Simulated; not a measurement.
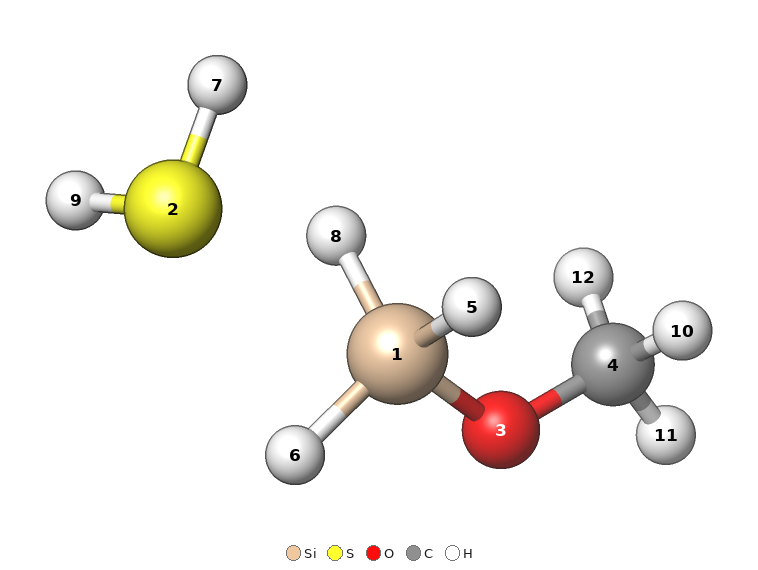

The atoms are numbered. Computed geometry: PBE0-D4/def2-TZVP optimisation.

What are the angles O3–Si1–H5, O3–Si1–H6, O3–Si1–H8, Si1–O3–C4, O3–C4–H10, O3–C4–H11, O3–C4–H12?

| angle | degrees |
| --- | --- |
| O3–Si1–H5 | 109.9 |
| O3–Si1–H6 | 105.5 |
| O3–Si1–H8 | 109.7 |
| Si1–O3–C4 | 122.0 |
| O3–C4–H10 | 111.6 |
| O3–C4–H11 | 108.5 |
| O3–C4–H12 | 111.6 |

A run of the PBE0-D4/def2-TZVP calculation behind this (12 atoms in its input) took 89 s on 4 threads of Arm Neoverse V1. The host was shared, so the time is rough. The program was a development build.
